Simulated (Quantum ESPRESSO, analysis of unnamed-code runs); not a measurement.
# Vibrations at Be_B in BN (F-43m) from displaced atoms (Quantum ESPRESSO)

Aim: the highest vibrational modes at Be_B in BN (F-43m), charge −1, from forces under small displacements. Model: a cell of 64 host atoms with 1 B taken out and 1 Be put in.

Calculated with Quantum ESPRESSO 7.5; Quantum ESPRESSO plane-wave DFT, PBE, GBRV 1.5 PBE potentials; relaxation and finite-displacement force constants of a defect supercell.

**1. Starting point**

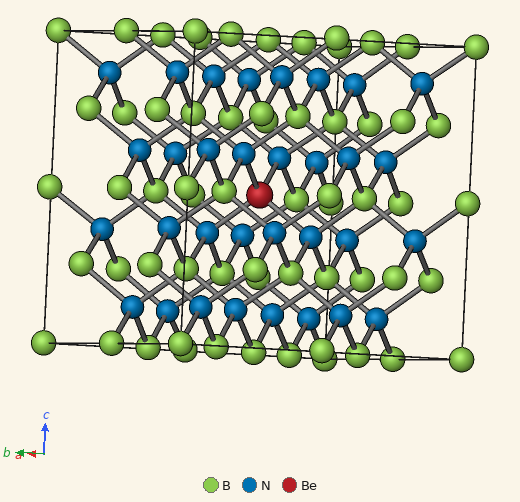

Start, viewed from a free direction; boron green, nitrogen blue, beryllium red. Bonds to atoms that aren't drawn are left out. Some periodic images of atoms are drawn too.

The cell holds 64 atoms: 31 B, 32 N and 1 Be. Cell: a = 7.249 Å, b = 7.249 Å, c = 7.249 Å, α = 90.0°, β = 90.0°, γ = 90.0°. It derives from BN. Nearest the centre at fractional (0.500, 0.500, 0.500): Be57 at 0.01 Å, N53 at 1.55 Å, N31 at 1.58 Å, N46 at 1.58 Å, N8 at 1.58 Å, B59 at 2.54 Å, B50 at 2.55 Å, B42 at 2.55 Å. The cell carries charge −1.

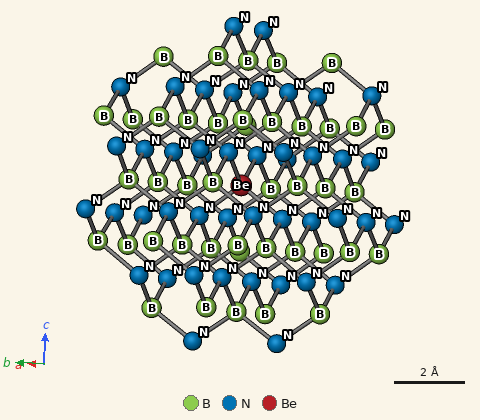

The atoms within 5 Å of the centre.

The host's cell was relaxed beforehand at this level; the supercell's shortest repeat is 7.2 Å, and it is sampled at the zone centre.

**2. Relaxation**

Harmonic modes want a structure without forces; the start is slightly displaced and has no symmetry.

Input file pw.in:

```
&CONTROL
  calculation = 'relax'
  prefix = 'pwscf'
  outdir = './tmp'
  pseudo_dir = './pseudo'
  tprnfor = .true.
  disk_io = 'low'
  nstep = 90
  forc_conv_thr = 0.00047
  etot_conv_thr = 0.0001
/
&SYSTEM
  ibrav = 0
  nat = 64
  ntyp = 3
  ecutwfc = 45
  ecutrho = 360
  nbnd = 137
  occupations = 'smearing'
  smearing = 'fd'
  degauss = 0.00073499
  tot_charge = -1
  nosym = .true.
/
&ELECTRONS
  conv_thr = 6d-08
  electron_maxstep = 100
  mixing_beta = 0.5
/
&IONS
  ion_dynamics = 'bfgs'
/
ATOMIC_SPECIES
B     10.8100 b_pbe_v1.4.uspp.F.UPF
N     14.0070 n_pbe_v1.2.uspp.F.UPF
Be     9.0122 be_pbe_v1.4.uspp.F.UPF
CELL_PARAMETERS angstrom
   7.2487577821    0.0000000000    0.0000000000
   0.0000000000    0.0000000000   -7.2487577821
   0.0000000000    7.2487577821    0.0000000000
ATOMIC_POSITIONS crystal
B      0.0000025456    0.0005672790    0.0006182001
B     -0.0018429196    0.2520520341    0.2490591406
B      0.2501244564    0.0010185328    0.2527733343
B      0.2487160388    0.2492614865    0.0010136400
N      0.1252181358    0.1250605314    0.3730745638
N      0.1264388049    0.3759469535    0.1222183899
N      0.3710657616    0.1288111393    0.1223315337
N      0.3745135212    0.3744386672    0.3723772476
B      0.0003243682    0.0052079814    0.4996131800
B     -0.0011147280    0.2497655274    0.7498996360
B      0.2468336593    0.0020248692    0.7490113756
B      0.2483262569    0.2516710477    0.5021953388
N      0.1249327022    0.1262076561    0.8768300857
N      0.1247688529    0.3748680151    0.6252285857
N      0.3724649674    0.1221881594    0.6251575585
N      0.3717984625    0.3747530183    0.8767783378
B     -0.0013274076    0.4984226407    0.0041395021
B     -0.0024817126    0.7488066447    0.2501541979
B      0.2496093494    0.5001376456    0.2514131599
B      0.2513807488    0.7513981615    0.0029767637
N      0.1254203588    0.6247366409    0.3740412683
N      0.1225433145    0.8754059923    0.1238012396
N      0.3768598301    0.6277388026    0.1273698309
N      0.3733556306    0.8791229543    0.3763386502
B     -0.0009584467    0.4973988337    0.4997986822
B      0.0014265973    0.7507627015    0.7493228907
B      0.2494822656    0.5008857206    0.7531526700
B      0.2493715881    0.7502499127    0.5007296196
N      0.1245917558    0.6250238416    0.8726946385
N      0.1240820885    0.8736485509    0.6274130916
N      0.3749500391    0.6257032989    0.6263830943
N      0.3771771862    0.8737927952    0.8749888266
B      0.4973287287    0.0034934347    0.0007173920
B      0.4957882530    0.2518622383    0.2493699399
B      0.7503394777    0.0017211015    0.2546451200
B      0.7487088610    0.2489797977    0.0004250465
N      0.6246349594    0.1235463793    0.3745738642
N      0.6260758553    0.3751638515    0.1228609938
N      0.8750730198    0.1244623097    0.1228179338
N      0.8732246134    0.3746011470    0.3770115172
B      0.5001848037    0.0002454417    0.4987769732
B      0.4958660235    0.2492491683    0.7476587558
B      0.7455953135    0.0036132325    0.7517519040
B      0.7515659342    0.2483880181    0.4982503960
N      0.6252709800    0.1224151114    0.8718197966
N      0.6279833536    0.3755668204    0.6248638286
N      0.8746691841    0.1227266724    0.6229820977
N      0.8738765828    0.3766415842    0.8748940707
B      0.4987044544    0.4973987212   -0.0026440223
B      0.4996811435    0.7499724271    0.2519988010
B      0.7485630568    0.5011592974    0.2493239836
B      0.7500164699    0.7506206340   -0.0007765472
N      0.6221472877    0.6215772255    0.3733303775
N      0.6236110036    0.8743019638    0.1228187426
N      0.8779120966    0.6254314984    0.1219911583
N      0.8736920810    0.8734792014    0.3713558870
Be     0.4999514870    0.5015567732    0.5001478360
B      0.5009410940    0.7502957125    0.7488840212
B      0.7477066537    0.4972363571    0.7474834941
B      0.7489506381    0.7500699232    0.5006035800
N      0.6240871294    0.6236961574    0.8739488662
N      0.6243753393    0.8749540165    0.6246866146
N      0.8774345723    0.6242082776    0.6264081950
N      0.8738337904    0.8730351187    0.8721402644
K_POINTS gamma
```

Run with:

```sh
$ OMP_NUM_THREADS=1 mpirun -n 4 pw.x -in pw.in > pw.out
```

What it wrote:

```text
[shortened: banners, details of potentials and solvers, and blank lines are left out]
     gamma-point specific algorithms are used
     bravais-lattice index     =            0
     lattice parameter (alat)  =      13.6982  a.u.
     unit-cell volume          =    2570.3210 (a.u.)^3
     number of atoms/cell      =           64
     number of atomic types    =            3
     number of electrons       =       258.00
     number of Kohn-Sham states=          137
     kinetic-energy cutoff     =      45.0000  Ry
     charge density cutoff     =     360.0000  Ry
     scf convergence threshold =      6.0E-08
     mixing beta               =       0.5000
     number of iterations used =            8  plain     mixing
     energy convergence thresh.=      1.0E-04
     force convergence thresh. =      4.7E-04
     Exchange-correlation=  SLA  PW   PBX  PBC
                           (   1   4   3   4   0   0   0)
     nstep                     =           90
     crystal axes: (cart. coord. in units of alat)
               a(1) = (   1.000000   0.000000   0.000000 )
               a(2) = (   0.000000   0.000000  -1.000000 )
               a(3) = (   0.000000   1.000000   0.000000 )
     PseudoPot. # 1 for B  read from file:
     b_pbe_v1.4.uspp.F.UPF
     Pseudo is Ultrasoft + core correction, Zval =  3.0
     PseudoPot. # 2 for N  read from file:
     n_pbe_v1.2.uspp.F.UPF
     Pseudo is Ultrasoft + core correction, Zval =  5.0
     PseudoPot. # 3 for Be read from file:
     be_pbe_v1.4.uspp.F.UPF
     Pseudo is Ultrasoft, Zval =  4.0
[...]
atomic species   valence    mass     pseudopotential
     B                 3.00    10.81000     B ( 1.00)
     N                 5.00    14.00700     N ( 1.00)
     Be                4.00     9.01220     Be( 1.00)
     No symmetry found
     site n.     atom                  positions (alat units)
         1        B      tau(   1) = (   0.0000025   0.0006182  -0.0005673  )
         2        B      tau(   2) = (  -0.0018429   0.2490591  -0.2520520  )
[...]
number of k points=     1  Fermi-Dirac smearing, width (Ry)=  0.0007
                       cart. coord. in units 2pi/alat
        k(    1) = (   0.0000000   0.0000000   0.0000000), wk =   2.0000000
     Dense  grid:   148350 G-vectors     FFT dimensions: (  90,  90,  90)
     Smooth grid:    52472 G-vectors     FFT dimensions: (  60,  60,  60)
     starting charge     256.9908, renormalised to     258.0000
     Self-consistent Calculation
     iteration #  1     ecut=    45.00 Ry     beta= 0.50
     total energy              =    -873.76302936 Ry
     estimated scf accuracy    <       7.36868670 Ry
     iteration #  2     ecut=    45.00 Ry     beta= 0.50
[...]
total energy              =    -875.32932520 Ry
     estimated scf accuracy    <       0.00000027 Ry
     iteration # 12     ecut=    45.00 Ry     beta= 0.50
[...]
k = 0.0000 0.0000 0.0000 (  6567 PWs)   bands (ev):
   -84.0916  -9.1303  -7.2968  -7.2713  -7.2061  -7.1861  -7.1632  -6.9215
    -5.6585  -5.6311  -5.6143  -5.5763  -5.5597  -5.5458  -5.5258  -5.5021
[...]
the Fermi energy is    11.5635 ev
!    total energy              =    -875.32932519 Ry
     estimated scf accuracy    <       0.00000004 Ry
[...]
convergence has been achieved in  12 iterations
     Forces acting on atoms (cartesian axes, Ry/au):
     atom    1 type  1   force =    -0.00915831   -0.01396188    0.01468258
     atom    2 type  1   force =     0.01820331   -0.00189276    0.00779205
[...]
Total force =     0.407522     Total SCF correction =     0.000065
[...]
number of scf cycles    =   1
     number of bfgs steps    =   0
     energy             new  =    -875.3293251898 Ry
     new trust radius        =       0.1753890031 bohr
[...]
ATOMIC_POSITIONS (crystal)
B               -0.0006660340       -0.0005045856       -0.0004010513
B               -0.0005140328        0.2514831952        0.2489209642
[...]
Self-consistent Calculation
[...]
k = 0.0000 0.0000 0.0000 (  6567 PWs)   bands (ev):
[...]
the Fermi energy is    11.5621 ev
!    total energy              =    -875.41831429 Ry
[...]
convergence has been achieved in   7 iterations
     Forces acting on atoms (cartesian axes, Ry/au):
[...]
Total force =     0.041035     Total SCF correction =     0.000315
[...]
number of scf cycles    =   3
     number of bfgs steps    =   2
     energy             old  =    -875.4110530751 Ry
     energy             new  =    -875.4183142902 Ry
     CASE: energy            _new < energy            _old
     new trust radius        =       0.0156245552 bohr
[...]
ATOMIC_POSITIONS (crystal)
[...]
Self-consistent Calculation
[...]
k = 0.0000 0.0000 0.0000 (  6567 PWs)   bands (ev):
[...]
the Fermi energy is    11.5617 ev
!    total energy              =    -875.42019494 Ry
[...]
convergence has been achieved in   6 iterations
     Forces acting on atoms (cartesian axes, Ry/au):
[...]
Total force =     0.008510     Total SCF correction =     0.000053
[...]
number of scf cycles    =   5
     number of bfgs steps    =   4
     energy             old  =    -875.4197676944 Ry
     energy             new  =    -875.4201949423 Ry
     CASE: energy            _new < energy            _old
     new trust radius        =       0.0028624618 bohr
[...]
ATOMIC_POSITIONS (crystal)
[...]
Self-consistent Calculation
[...]
k = 0.0000 0.0000 0.0000 (  6567 PWs)   bands (ev):
[...]
the Fermi energy is    11.5615 ev
!    total energy              =    -875.42030131 Ry
[...]
convergence has been achieved in   6 iterations
     Forces acting on atoms (cartesian axes, Ry/au):
[...]
Total force =     0.003273     Total SCF correction =     0.000024
[...]
number of scf cycles    =   7
     number of bfgs steps    =   6
     energy             old  =    -875.4202628904 Ry
     energy             new  =    -875.4203013057 Ry
     CASE: energy            _new < energy            _old
     new trust radius        =       0.0017791305 bohr
[...]
ATOMIC_POSITIONS (crystal)
[...]
Self-consistent Calculation
[...]
End of self-consistent calculation
          k = 0.0000 0.0000 0.0000 (  6567 PWs)   bands (ev):
   -85.1673  -9.1126  -7.2267  -7.2263  -7.1816  -7.1813  -7.1810  -6.9300
    -5.5508  -5.5503  -5.5133  -5.5129  -5.5126  -5.5080  -5.5079  -5.5075
[...]
17.9166
     the Fermi energy is    11.5613 ev
!    total energy              =    -875.42031288 Ry
[...]
smearing contrib. (-TS)   =       0.00000000 Ry
     internal energy E=F+TS    =    -875.42031288 Ry
     The total energy is F=E-TS. E is the sum of the following terms:
     one-electron contribution =     126.47777159 Ry
     hartree contribution      =     121.38363089 Ry
     xc contribution           =    -276.88715575 Ry
     ewald contribution        =    -846.39455961 Ry
     convergence has been achieved in   6 iterations
     Forces acting on atoms (cartesian axes, Ry/au):
     atom    1 type  1   force =    -0.00007655    0.00011603   -0.00003986
     atom    2 type  1   force =     0.00022012    0.00019644   -0.00003123
[...]
Total force =     0.001758     Total SCF correction =     0.000016
     Energy error            =      1.2E-05 Ry
     Gradient error          =      3.6E-04 Ry/Bohr
     bfgs converged in   8 scf cycles and   7 bfgs steps
     (criteria: energy <  1.0E-04 Ry, force <  4.7E-04 Ry/Bohr)
     End of BFGS Geometry Optimization
     Final energy             =    -875.4203128781 Ry
Begin final coordinates
ATOMIC_POSITIONS (crystal)
B               -0.0006905904        0.0001358627       -0.0002039882
B               -0.0011417433        0.2502817817        0.2499349562
[...]
End final coordinates
   JOB DONE.
```

Elapsed: 72 s, on 4 MPI ranks of Arm Neoverse V1, shared host; peak memory 0.74 GiB; 4.8 min of CPU time.

Relaxation path:

```
step  energy less that of the first step (eV)
   0                                   0.0000
   1                                  -1.1120
   2                                  -1.2108
   3                                  -1.2305
   4                                  -1.2363
   5                                  -1.2373
   6                                  -1.2378
   7                                  -1.2380
```

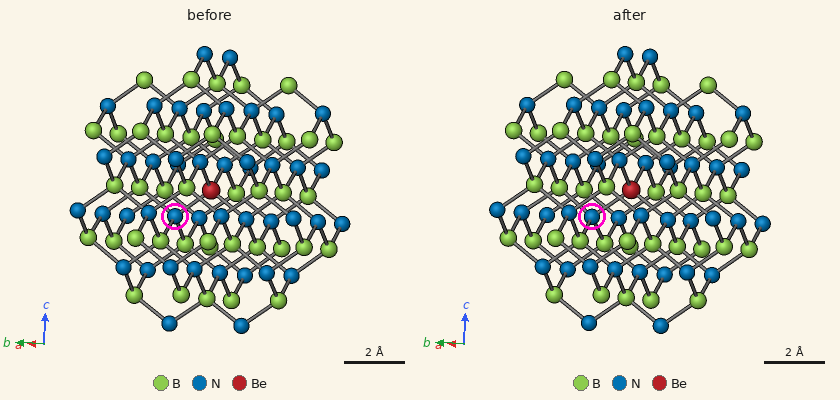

Before and after: the atoms that start within 5 Å of the centre. N53, which moves most, is ringed if it is among them.

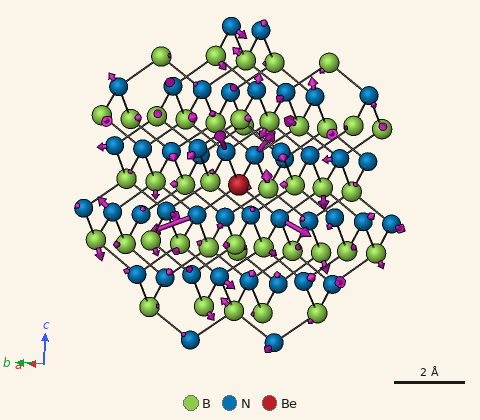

Displacements in the relaxation near the centre, exaggerated; the longest in the cell stands for 0.11 Å.

The atoms that moved most (Å):

```
atom      dx      dy      dz  length
 N53   0.067  -0.041  -0.077   0.110
 N31  -0.056   0.040  -0.047   0.083
 N46   0.024   0.050   0.054   0.078
  N8  -0.052  -0.033   0.046   0.077
 B42   0.044   0.013  -0.008   0.047
  N7   0.022   0.008   0.036   0.043
 B43   0.026  -0.015   0.029   0.041
 B12   0.009  -0.037   0.009   0.039
```

From the first step to the last the energy fell by 1.238 eV, and the largest move was 0.11 Å (N53).

**3. Displaced atoms**

Forces at +u and −u give one row of force constants by a central difference; the threshold is tighter, since small differences of forces are read.

5 atoms, the light atom and those nearest to it (N8, N31, N46, N53 and Be57) are moved by ±0.015 Å along x, y and z, one at a time: 30 runs. The first:

Input file pw.in:

```
&CONTROL
  calculation = 'scf'
  prefix = 'pwscf'
  outdir = './tmp'
  pseudo_dir = './pseudo'
  tprnfor = .true.
  disk_io = 'low'
/
&SYSTEM
  ibrav = 0
  nat = 64
  ntyp = 3
  ecutwfc = 45
  ecutrho = 360
  nbnd = 137
  occupations = 'smearing'
  smearing = 'fd'
  degauss = 0.00073499
  tot_charge = -1
  nosym = .true.
/
&ELECTRONS
  conv_thr = 1d-09
  electron_maxstep = 100
  mixing_beta = 0.5
  startingpot = 'file'
  startingwfc = 'file'
/
ATOMIC_SPECIES
B     10.8100 b_pbe_v1.4.uspp.F.UPF
N     14.0070 n_pbe_v1.2.uspp.F.UPF
Be     9.0122 be_pbe_v1.4.uspp.F.UPF
CELL_PARAMETERS angstrom
   7.2487577821    0.0000000000    0.0000000000
   0.0000000000    0.0000000000   -7.2487577821
   0.0000000000    7.2487577821    0.0000000000
ATOMIC_POSITIONS crystal
B     -0.0006905904    0.0001358627   -0.0002039882
B     -0.0011417433    0.2502817817    0.2499349562
[... 5 atom lines left out ...]
N      0.3693436294    0.3681122151    0.3677950690
[... 22 atom lines left out ...]
N      0.3672810583    0.6322175495    0.6318833526
[... 14 atom lines left out ...]
N      0.6313611289    0.3680751048    0.6318223846
[... 6 atom lines left out ...]
N      0.6313883466    0.6321987208    0.3677287464
[... 3 atom lines left out ...]
Be     0.4993419123    0.5002037332    0.4998253763
[... 1 atom line left out ...]
B      0.7490352302    0.4974393924    0.7495077469
[... 4 atom lines left out ...]
N      0.8742413748    0.8750618684    0.8747443411
K_POINTS gamma
```

What it wrote:

```text
[shortened: banners, details of potentials and solvers, and blank lines are left out]
[banner, memory and clock lines left out]
     gamma-point specific algorithms are used
     bravais-lattice index     =            0
     lattice parameter (alat)  =      13.6982  a.u.
     unit-cell volume          =    2570.3210 (a.u.)^3
     number of atoms/cell      =           64
     number of atomic types    =            3
     number of electrons       =       258.00
     number of Kohn-Sham states=          137
     kinetic-energy cutoff     =      45.0000  Ry
     charge density cutoff     =     360.0000  Ry
     scf convergence threshold =      1.0E-09
     mixing beta               =       0.5000
     number of iterations used =            8  plain     mixing
     Exchange-correlation=  SLA  PW   PBX  PBC
                           (   1   4   3   4   0   0   0)
     crystal axes: (cart. coord. in units of alat)
               a(1) = (   1.000000   0.000000   0.000000 )
[...]
The initial density is read from file :
     ./tmp/pwscf.save/charge-density
     Self-consistent Calculation
     iteration #  1     ecut=    45.00 Ry     beta= 0.50
     total energy              =    -875.41648252 Ry
     estimated scf accuracy    <       0.01600494 Ry
     iteration #  2     ecut=    45.00 Ry     beta= 0.50
[...]
total energy              =    -875.42000643 Ry
     estimated scf accuracy    <          8.5E-09 Ry
     iteration #  8     ecut=    45.00 Ry     beta= 0.50
[...]
k = 0.0000 0.0000 0.0000 (  6567 PWs)   bands (ev):
   -85.1435  -9.1126  -7.2273  -7.2269  -7.1817  -7.1811  -7.1793  -6.9300
[...]
the Fermi energy is    11.5628 ev
!    total energy              =    -875.42000643 Ry
     estimated scf accuracy    <          9.9E-10 Ry
[...]
convergence has been achieved in   8 iterations
     Forces acting on atoms (cartesian axes, Ry/au):
     atom    1 type  1   force =    -0.00015640    0.00012499   -0.00004899
[...]
Total force =     0.024022     Total SCF correction =     0.000086
```

It took 10 s on 4 MPI ranks; peak memory 0.44 GiB.

Force on Be57 when it is itself moved (eV/Å):

| move | Fx | Fy | Fz |
| --- | --- | --- | --- |
| −x | 0.3402 | -0.0027 | 0.0069 |
| +x | -0.3450 | -0.0025 | 0.0067 |
| −y | -0.0027 | 0.3400 | 0.0069 |
| +y | -0.0024 | -0.3451 | 0.0067 |
| −z | -0.0024 | -0.0025 | 0.3494 |
| +z | -0.0026 | -0.0027 | -0.3358 |

The 30 runs took 5.2 min together.

**4. The modes**

The force constants among the moved atoms are symmetrised, corrected on the diagonal by the sum over all atoms, weighted by the masses and diagonalised.

Frequencies (cm⁻¹): 622, 622, 622, 833, 833, 833, 862, 885, 885, 885, 885, 885, 962, 962, 962.

The highest, neighbours within 1.3 cm⁻¹ together:

| mode (cm⁻¹) | modes | mostly on | share |
| --- | --- | --- | --- |
| 962 | 3 | Be57 | 0.56 |
| 885 | 5 | 4 N atoms | 1.00 |
| 862 | 1 | 4 N atoms | 1.00 |
| 833 | 3 | 4 N atoms | 1.00 |

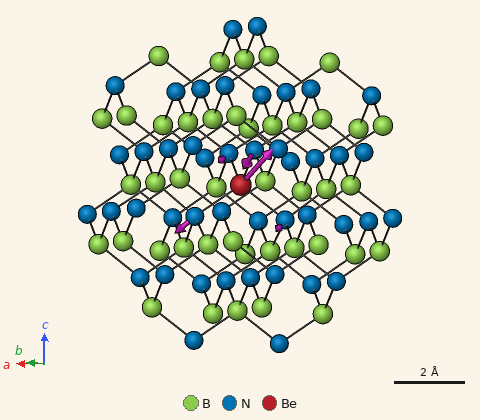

Displacements in the mode at 962 cm⁻¹; arrows are exaggerated.

**5. Summary of results**

```yaml
atoms_displaced: 5
highest_modes: 962 (3 modes), 885 (5 modes), 862, 833 (3 modes) cm⁻¹
highest_mode_lies_on: Be57, share 0.56
```

In words: The highest mode lies at 962 cm⁻¹, with a share of 0.56 on Be57. In the relaxed cell the nearest neighbours of Be57 are N31 at 1.66 Å, N53 at 1.66 Å and N46 at 1.66 Å. The host's spectrum isn't part of this session; modes inside it are discrete here only because the other atoms are held. The runs told in this session's steps took 6.4 min of wall time together, on 4 MPI ranks. Limits: harmonic modes at zero temperature, one cell at the zone centre, and PBE's own bond lengths, which move frequencies by a few per cent; hydrogen in a bridge or a short hydrogen bond is strongly anharmonic, and modes on the outer displaced atoms depend on the cut.

[Logs are printed without paths, hosts, clocks, repeated set-up lines and the standing remarks that a program may print on its own settings, such as how far it seeks lower states.]

[Hosts, paths, dates, database ids (printed as entryN), source tags and the programs' standing remarks are cut or masked in the printed files.]
